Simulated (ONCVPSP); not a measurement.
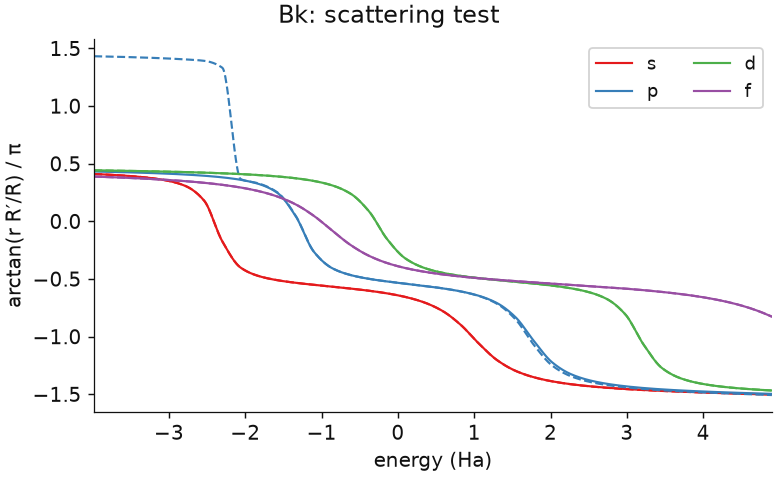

Figure 1. Unwrapped phase arctan(r R′/R) in units of π against energy, all-electron (solid) and pseudo (dashed); the pseudo phase is matched to the all-electron one at the reference energy. Here R(r) is the radial function. A near-vertical step is a level narrower than the spacing of the points behind the curves.

- Ghost states: Going away from the reference energies, the phases part by more than π/2 in: p at about -2.2 Ha (below its reference energy, pseudo phase higher, at the flagged ghost). Such a step is either a state that only one of the two atoms has or an ordinary level shifted in energy. The separate test gives: GHOST(-) flagged for s at -162.2 eV, p at -61.9 eV; GHOST(+) flagged for d at 254.8 eV. The other bound ghosts lie below the range of the plot.
- Range over which the phases agree within 0.05 rad: s: over the whole range drawn; p: between about -2.2 and 1.5 Ha; d: over the whole range drawn; f: over the whole range drawn.
- First channel to depart above its reference energy: the p channel: its phase error passes 0.05 rad 2.4 Ha above its reference energy, while s stays within 0.05 rad to the top of the range.

# Pseudopotential generation, with input and output: Bk

System: berkelium (Bk, Z = 97), core [Xe] 4f14 5d10, reference valence 5f9 6s2 6p6 7s2, valence charge 19.
Method: ONCV potential, PBE, scalar-relativistic, made with ONCVPSP 4.0.1.

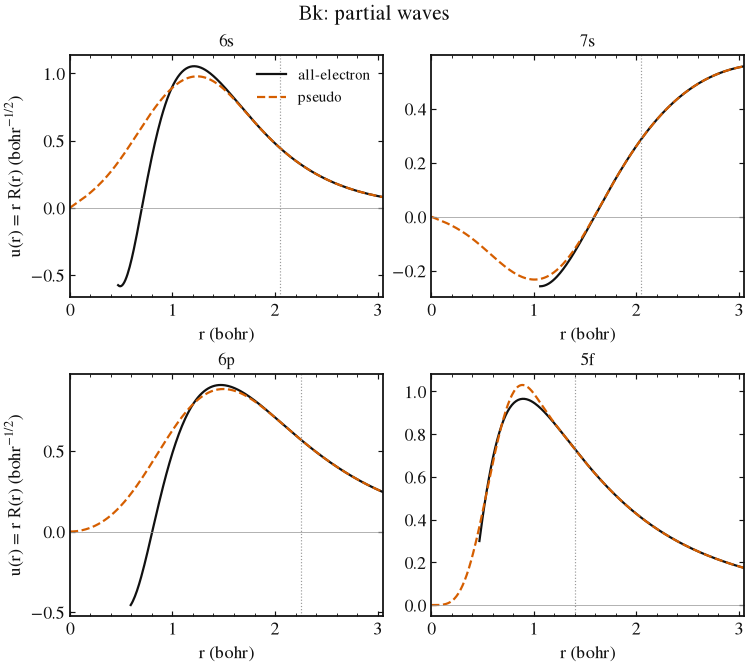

Figure 2. Pseudo-waves (dashed) against the all-electron radial functions (solid). Dotted lines mark the matching radii. The innermost oscillations of some all-electron curves aren't drawn. Pseudo-waves: 6s has no node; 7s has a node at about 1.6 bohr; 6p has no node; 5f has no node. A node in 7s is expected, since a lower shell of the same l is also in the valence and the two must stay orthogonal.

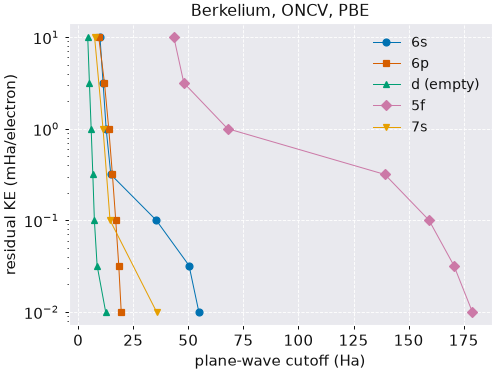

Figure 3. Residual kinetic energy of the pseudo-waves (the first of each channel, and further valence shells) beyond the plane-wave cutoff, as the generator prints it.

- Cutoffs for the occupied states: 68 Ha for 1 mHa and 159 Ha for 0.1 mHa per electron. The first is set by 5f.
- Hardest wave at 1 mHa per electron: 5f, with rc = 1.40 bohr and qcut = 9.9 1/bohr. The optimisation minimises, but can't always remove, the kinetic energy above qcut²/2 = 49.0 Ha, and a larger rc would as a rule soften the wave at some cost in transferability.
- Cutoffs for 1 mHa per electron: 5f: 68 Ha; 6p: 14 Ha; 6s: 13 Ha; 7s: 11 Ha; d (empty): 5.9 Ha. The potential isn't sound: its ghost test gives GHOST(-) flagged for s at -162.2 eV, p at -61.9 eV; GHOST(+) flagged for d at 254.8 eV.

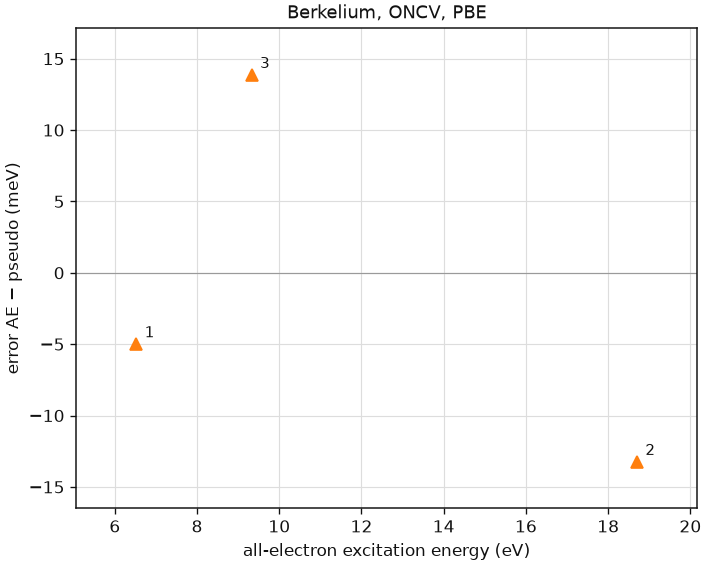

Figure 4. Errors, all-electron minus pseudo, of the energies of valence configurations relative to the unpolarised reference 5f9 6s2 6p6 7s2. Points: 1 = 5f9 6s2 6p6 7s1; 2 = 5f9 6s2 6p6 7s0; 3 = 5f8 6s2 6p6 7s2. Not all tests gave a result: 1 of 4 tests not solved.

- Worst configuration: 5f8 6s2 6p6 7s2 (charge +1): the error is +14 meV on an all-electron energy of +9.33 eV relative to the reference, or 0.15 %.
- Configurations within 10 meV and within 50 meV: 1 and 3 of 3.
- Errors in meV: 5f9 6s2 6p6 7s1: -5.0; 5f9 6s2 6p6 7s0: -13; 5f8 6s2 6p6 7s2: +14.

These pictures come from the run below.

The input:
```
# ATOM AND REFERENCE CONFIGURATION
# atsym  z   nc   nv     iexc    psfile
  Bk 97.00   13    4        4      upf
#
#   n    l    f
    1    0    2.00
    2    0    2.00
    2    1    6.00
    3    0    2.00
    3    1    6.00
    3    2   10.00
    4    0    2.00
    4    1    6.00
    4    2   10.00
    4    3   14.00
    5    0    2.00
    5    1    6.00
    5    2   10.00
    5    3    9.00
    6    0    2.00
    6    1    6.00
    7    0    2.00
#
# PSEUDOPOTENTIAL AND OPTIMIZATION
# lmax
    3
#
#   l,   rc,      ep,       ncon, nbas, qcut
    0    2.05    0.00    5    9    5.30
    1    2.25    0.00    4    7    7.00
    2    2.35    0.03    4    8    4.80
    3    1.40    0.00    5    9    9.90
#
# LOCAL POTENTIAL
# lloc, lpopt,  rc(5),   dvloc0
    4    5    1.05    6.00
#
# VANDERBILT-KLEINMAN-BYLANDER PROJECTORs
# l, nproj, debl
    0    2    0.50
    1    1    2.50
    2    3    3.50
    3    2    3.60
#
# MODEL CORE CHARGE
# icmod, fcfact, rcfact
    1    0.65    0.00
#
# LOG DERIVATIVE ANALYSIS
# epsh1, epsh2, depsh
   -4.00    5.00    0.02
#
# OUTPUT GRID
# rlmax, drl
    6.00    0.01
#
# TEST CONFIGURATIONS
# ncnf
    4
# nvcnf
#   n    l    f
    4
    5    3    9.00
    6    0    2.00
    6    1    6.00
    7    0    1.00
#
    4
    5    3    9.00
    6    0    2.00
    6    1    6.00
    7    0    0.00
#
    4
    5    3    8.00
    6    0    2.00
    6    1    6.00
    7    0    0.00
#
    4
    5    3    8.00
    6    0    2.00
    6    1    6.00
    7    0    2.00
#
```

Launched with:
```bash
oncvpsp.x < Bk.dat > Bk.out
```

The program's output (extracts):
```
ONCVPSP  (Optimized Norm-Conservinng Vanderbilt PSeudopotential)
scalar-relativistic version 4.0.1

#   n    l    f        energy (Ha)
    1    0    2.00    -4.8645858E+03
    2    0    2.00    -9.2840977E+02
    2    1    6.00    -7.5479109E+02
    3    0    2.00    -2.3831511E+02
    3    1    6.00    -1.9077142E+02
    3    2   10.00    -1.5315464E+02
    4    0    2.00    -6.2551322E+01
    4    1    6.00    -4.7073531E+01
    4    2   10.00    -3.2757909E+01
    4    3   14.00    -1.8006729E+01
    5    0    2.00    -1.4174250E+01
    5    1    6.00    -9.2734779E+00
    5    2   10.00    -4.4606916E+00
    5    3    9.00    -1.3144074E-01
    6    0    2.00    -2.0012218E+00
    6    1    6.00    -8.7225414E-01
    7    0    2.00    -1.4471630E-01

Reference configufation results
  iterations    33
  all-electron total energy (Ha)   -3.20774464D+04

Begin loop to  construct optimized pseudo wave functions
and semi-local pseudopoentials for all angular momenta

Calculating optimized projector #   1

 for l=   0

    Fraction of norm inside rc  0.941875
    Optimizing pswf for qcut=   5.29 a_B^-1,  ecut=  14.00 Ha
    Residual kinetic energy error=  3.71D-04 Ha

    Energy error per electron        Cutoff
         Ha          eV             Ha
         0.01000     0.27211        9.91
         0.00100     0.02721       12.70
         0.00010     0.00272       35.44
         0.00001     0.00027       54.77

Calculating optimized projector #   2

 for l=   0

    Fraction of norm inside rc  0.050798
    Optimizing pswf for qcut=   5.29 a_B^-1,  ecut=  14.00 Ha
    Residual kinetic energy error=  1.19D-04 Ha

    Energy error per electron        Cutoff
         Ha          eV             Ha
         0.01000     0.27211        7.46
         0.00100     0.02721       11.29
         0.00010     0.00272       14.47
         0.00001     0.00027       35.57

Calculating optimized projector #   1

 for l=   1

    Fraction of norm inside rc  0.845362
    Optimizing pswf for qcut=   7.00 a_B^-1,  ecut=  24.47 Ha
    Residual kinetic energy error=  9.38D-08 Ha

    Energy error per electron        Cutoff
         Ha          eV             Ha
         0.01000     0.27211        9.35
         0.00100     0.02721       13.89
         0.00010     0.00272       17.06
         0.00001     0.00027       19.55

WARNING wellstate: moderately localized bound state found for n= 6 l=  2
WARNING scattering state with energy  0.05000000
WARNING will be used for the first projector

   Wellstate for l =  2  n =  6
     eigenvalue =   0.0500
     asymptotic potential =   0.5500
     half-point radius =  3.9916

   Wellstate for l =  2  n =  9
     eigenvalue =   3.5500
     asymptotic potential =   4.0500
     half-point radius =  4.4164

   Wellstate for l =  2  n = 10
     eigenvalue =   7.0500
     asymptotic potential =   7.5500
     half-point radius =  3.9046

Calculating optimized projector #   1

 for l=   2

    Fraction of norm inside rc  0.472528
    Optimizing pswf for qcut=   4.81 a_B^-1,  ecut=  11.55 Ha
    Residual kinetic energy error=  1.30D-05 Ha

    Energy error per electron        Cutoff
         Ha          eV             Ha
         0.01000     0.27211        4.35
         0.00100     0.02721        5.90
         0.00010     0.00272        7.36
         0.00001     0.00027       12.48

Calculating optimized projector #   2

 for l=   2

    Fraction of norm inside rc  0.134274
    Optimizing pswf for qcut=   4.81 a_B^-1,  ecut=  11.55 Ha
    Residual kinetic energy error=  3.00D-04 Ha

    Energy error per electron        Cutoff
         Ha          eV             Ha
         0.01000     0.27211        6.86
         0.00100     0.02721        8.13
         0.00010     0.00272       24.05
         0.00001     0.00027       51.87

Calculating optimized projector #   3

 for l=   2

    Fraction of norm inside rc  0.119264
    Optimizing pswf for qcut=   4.81 a_B^-1,  ecut=  11.55 Ha
    Residual kinetic energy error=  2.22D-02 Ha

    Energy error per electron        Cutoff
         Ha          eV             Ha
         0.01000     0.27211       13.35
         0.00100     0.02721       20.94
         0.00010     0.00272       53.27
         0.00001     0.00027       63.87

   Wellstate for l =  3  n =  7
     eigenvalue =   3.4686
     asymptotic potential =   3.9686
     half-point radius =  2.9872

Calculating optimized projector #   1

 for l=   3

    Fraction of norm inside rc  0.695956
    Optimizing pswf for qcut=   9.91 a_B^-1,  ecut=  49.10 Ha
    Residual kinetic energy error=  2.26D-03 Ha

    Energy error per electron        Cutoff
         Ha          eV             Ha
         0.01000     0.27211       43.43
         0.00100     0.02721       67.80
         0.00010     0.00272      159.25
         0.00001     0.00027      178.89

Calculating optimized projector #   2

 for l=   3

    Fraction of norm inside rc  0.083247
    Optimizing pswf for qcut=   9.91 a_B^-1,  ecut=  49.10 Ha
    Residual kinetic energy error=  3.20D-03 Ha

    Energy error per electron        Cutoff
         Ha          eV             Ha
         0.01000     0.27211       44.33
         0.00100     0.02721       56.66
         0.00010     0.00272      164.16
         0.00001     0.00027      203.56

Construct Vanderbilt / Kleinmman-Bylander projectors

B matrix Hermiticity error, ll=   0
   1   2    1.9587E-04

  Orthonormal projector coefficients  1.4622E+01  1.7597E+00

B matrix Hermiticity error, ll=   2
   1   2    2.2239E-04
   1   3   -2.9929E-04
   2   3    2.9905E-04

  Orthonormal projector coefficients  1.0303E+01  2.2724E+00  3.4670E-01

B matrix Hermiticity error, ll=   3
   1   2   -7.2595E-04

  Orthonormal projector coefficients -6.5358E+00 -2.7409E+00

Model core correction analysis
  based on d2Exc/dn_idn_j

d2excae - all-electron derivatives

   -1.459853D-02   -1.462351D-02   -1.049996D-02   -7.033490D-04
   -1.457130D-02   -2.165189D-02   -1.660161D-02   -7.881746D-04
   -1.049096D-02   -1.673929D-02   -1.783931D-02   -5.500611D-04
   -8.943896D-04   -1.024390D-03   -1.095671D-03   -1.665965D-04

d2excps - pseudofunction derivatives with no core correction

   -2.635300D-02   -2.218197D-02   -1.398012D-02   -1.277567D-03
   -2.212909D-02   -2.357959D-02   -1.784361D-02   -9.539351D-04
   -1.397105D-02   -1.798394D-02   -1.819384D-02   -6.600437D-04
   -1.472209D-03   -1.194578D-03   -1.216084D-03   -1.835000D-04

rms 2nd derivative error    4.215455E-03

Polynomial model core charge

d2excps - pseudofunction derivatives with core correction

   -1.562324D-02   -1.555048D-02   -1.161796D-02   -7.449124D-04
   -1.549836D-02   -1.900083D-02   -1.592729D-02   -6.262826D-04
   -1.160898D-02   -1.606493D-02   -1.726343D-02   -5.467642D-04
   -9.358884D-04   -8.624206D-04   -1.092415D-03   -1.552709D-04

rms 2nd derivative error    9.217472E-04

Pseudoatom total energy -111.073230

Diagnostic tests using Vanderbilt-Kleinman-Bylander pseudopotentials
  1 or more projectors used as specified by nproj input data

   l    rcore       rmatch      e in        delta e   norm test  slope test

   0   2.0579968   2.1204821  -2.0012218   0.0000023   1.0001903   1.0001847
   0   2.0579968   2.1204821  -0.1447163   0.0000021   1.0000337   1.0000270

   1   2.2512017   2.3195531  -0.8722541  -0.0000016   0.9999973   1.0000026

   2   2.3615561   2.4332580   0.0500000   0.0000018   1.0000774   1.0000774
   2   2.3615561   2.4332580   3.5500000   0.0000751   1.0002675   1.0002675
   2   2.3615561   2.4332580   7.0500000   0.0000235   1.0005464   1.0005464

   3   1.4033756   1.4459852  -0.1314407   0.0000033   1.0002063   1.0001848
   3   1.4033756   1.4459852   3.4685593   0.0001221   1.0005538   1.0005538

 Testing for bound ghosts
   n   l    E NL Schr. Eq   E Basis Diag.   E Cutoff

       0                       -5.959732     82.85  WARNING - GHOST(-)
   1   0       -2.001219       -2.001211     82.85
   2   0       -0.144714       -0.105259     82.85

       1                       -2.273297     30.70  WARNING - GHOST(-)
   2   1       -0.872256       -0.872169     30.70

   3   2       -0.032960       -0.016934     79.31

   4   3       -0.131437       -0.127113    250.62

 Testing for highly-localized positive-energy ghosts
       l    <radius>/rc     E Basis Diag.   E Cutoff

       2        0.785956        9.364261     79.31  WARNING - GHOST(+)

Test configuration 0

   n   l     f        eae           eps        diff
   1   0  2.0000-4864.58584442
   2   0  2.0000 -928.40977133
   2   1  6.0000 -754.79109280
   3   0  2.0000 -238.31510561
   3   1  6.0000 -190.77141757
   3   2 10.0000 -153.15464491
   4   0  2.0000  -62.55132195
   4   1  6.0000  -47.07353078
   4   2 10.0000  -32.75790856
   4   3 14.0000  -18.00672902
   5   0  2.0000  -14.17424975
   5   1  6.0000   -9.27347793
   5   2 10.0000   -4.46069164
   5   3  9.0000   -0.13144074   -0.13143748    3.26D-06
   6   0  2.0000   -2.00122181   -2.00121947    2.33D-06
   6   1  6.0000   -0.87225414   -0.87225577   -1.62D-06
   7   0  2.0000   -0.14471630   -0.14471419    2.10D-06

    Total energies and differences
      AE_ref= -3.20774464D+04  AE_tst= -3.20774464D+04  dif=  0.00D+00
      PS_ref= -1.11073230D+02  PS_tst= -1.11073230D+02  dif=  0.00D+00
      PSP excitation error=  0.00D+00

Test configuration 1

   n   l     f        eae           eps        diff
   1   0  2.0000-4864.82553580
   2   0  2.0000 -928.64849534
   2   1  6.0000 -755.02983899
   3   0  2.0000 -238.55297751
   3   1  6.0000 -191.00928573
   3   2 10.0000 -153.39253749
   4   0  2.0000  -62.78932500
   4   1  6.0000  -47.31155347
   4   2 10.0000  -32.99592215
   4   3 14.0000  -18.24465272
   5   0  2.0000  -14.41235952
   5   1  6.0000   -9.51180333
   5   2 10.0000   -4.69942505
   5   3  9.0000   -0.37084121   -0.37085375   -1.25D-05
   6   0  2.0000   -2.24254103   -2.24237748    1.64D-04
   6   1  6.0000   -1.11325092   -1.11316068    9.02D-05
   7   0  1.0000   -0.33977471   -0.33976550    9.21D-06

    Total energies and differences
      AE_ref= -3.20774464D+04  AE_tst= -3.20772066D+04  dif=  2.40D-01
      PS_ref= -1.11073230D+02  PS_tst= -1.10833254D+02  dif=  2.40D-01
      PSP excitation error= -1.83D-04

Test configuration 2

   n   l     f        eae           eps        diff
   1   0  2.0000-4865.10353530
   2   0  2.0000 -928.92500109
   2   1  6.0000 -755.30637056
   3   0  2.0000 -238.82821329
   3   1  6.0000 -191.28451380
   3   2 10.0000 -153.66780220
   4   0  2.0000  -63.06472968
   4   1  6.0000  -47.58697931
   4   2 10.0000  -33.27133011
   4   3 14.0000  -18.51992981
   5   0  2.0000  -14.68782850
   5   1  6.0000   -9.78754103
   5   2 10.0000   -4.97565753
   5   3  9.0000   -0.64713203   -0.64727685   -1.45D-04
   6   0  2.0000   -2.52149777   -2.52117122    3.27D-04
   6   1  6.0000   -1.38999917   -1.38973451    2.65D-04

    Total energies and differences
      AE_ref= -3.20774464D+04  AE_tst= -3.20767591D+04  dif=  6.87D-01
      PS_ref= -1.11073230D+02  PS_tst= -1.10385396D+02  dif=  6.88D-01
      PSP excitation error= -4.86D-04

Test configuration 3

psatom: WARNING lschvkbb convergence error n,l,iter=   4   3   5
ea(ii),et,emin,emax -1.580739E-01 -1.738813E-01 -1.738813E-01 -1.738813E-01
run_config: WARNING for fully non-local PS atom, stg. 1
 WARNING no output for configuration 4

Test configuration 4

   n   l     f        eae           eps        diff
   1   0  2.0000-4865.05323520
   2   0  2.0000 -928.88631349
   2   1  6.0000 -755.26721033
   3   0  2.0000 -238.80080573
   3   1  6.0000 -191.25712497
   3   2 10.0000 -153.64008221
   4   0  2.0000  -63.03565438
   4   1  6.0000  -47.55755058
   4   2 10.0000  -33.24195951
   4   3 14.0000  -18.49175173
   5   0  2.0000  -14.65636795
   5   1  6.0000   -9.75236571
   5   2 10.0000   -4.93286801
   5   3  8.0000   -0.56669534   -0.56977360   -3.08D-03
   6   0  2.0000   -2.42536771   -2.42945224   -4.08D-03
   6   1  6.0000   -1.26132594   -1.26159055   -2.65D-04
   7   0  2.0000   -0.39138953   -0.39158846   -1.99D-04

    Total energies and differences
      AE_ref= -3.20774464D+04  AE_tst= -3.20771035D+04  dif=  3.43D-01
      PS_ref= -1.11073230D+02  PS_tst= -1.10730843D+02  dif=  3.42D-01
      PSP excitation error=  5.10D-04
```

Results in brief:

- outcome: generated, with a ghost state
- cutoffs needed: 68 Ha and 159 Ha (the cutoffs at which the residual kinetic energy of the hardest occupied pseudo-wave falls to 1 and 0.1 mHa per electron)
- ghost test: GHOST(-) flagged for s at -162.2 eV, p at -61.9 eV; GHOST(+) flagged for d at 254.8 eV
- configuration tests: 1 of 4 tests not solved
- rms error of d²Exc/dni dnj: 4.22 mHa without and 0.92 mHa with the model core
- largest excitation error among the tests solved: +14 meV (all-electron minus pseudo) for 5f8 6s2 6p6 7s2
- range over which the phases arctan(r R′/R) at the test radius agree within 0.05 rad (a looser test near the poles than one of phase shifts): s: over the whole range computed; p: between about -2.2 and 1.5 Ha; d: over the whole range computed; f: over the whole range computed
- hardware: 1 CPU thread, shared host
- wall time: 7.5 s

Remarks:

The potential has a bound ghost state, so it can't be used as it stands. Warnings of the program, in the generation or the tests: wellstate: moderately localized bound state found for n= 6 l= 2; psatom: WARNING lschvkbb convergence error n,l,iter= 4 3 5.
